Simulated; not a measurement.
# States across FeCo/LiH/VN

The density of states of FeCo/LiH/VN, layer by layer along the current (PBE). Dotted lines bound the barrier, the dashed one is the Fermi level; the scale's end colour stands for higher values too. The parts are FeCo B2 (001), LiH rock salt (001) and VN rock salt (001). To fit on one net, parts of the stack are strained in the plane by up to 2.5 %. The stack stands between vacuum, so its outermost layers are free surfaces.

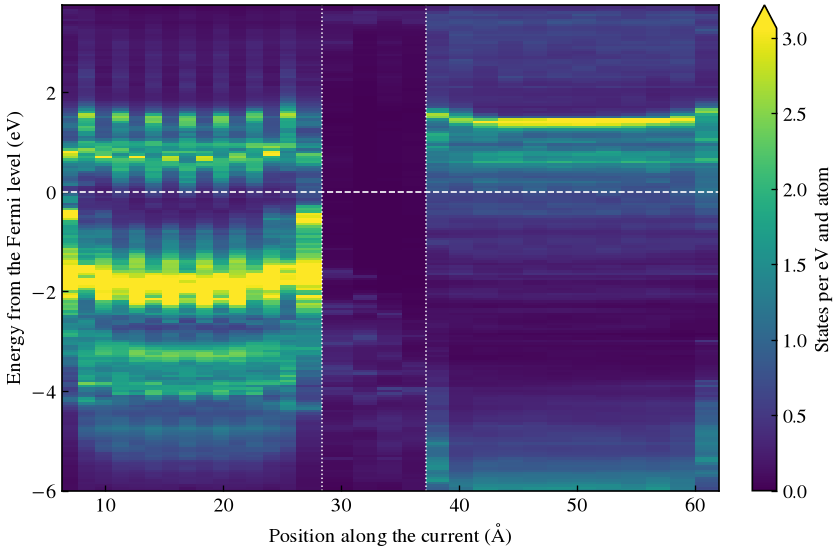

Within 0.15 eV of the Fermi level the layers inside the left electrode have 0.42 to 0.73 (Fe) and about 0.33 (Co) states per eV and atom and those inside the right one about 0.73; the barrier's first layer has 0.024 (H/Li), its last one 0.017 (H/Li), and those between them about 0.0057. Only some of the empty bands were computed, so the map stops below the last of them and may lack states near its top.

Measured cost: 20 min on 4 threads of Arm Neoverse V1, shared host (SCF, transmission and DOS, PBE, spin-polarised, Li4V12Fe7Co8H4N12, 47 atoms, k-mesh 10×10×1, cutoff 420 eV).
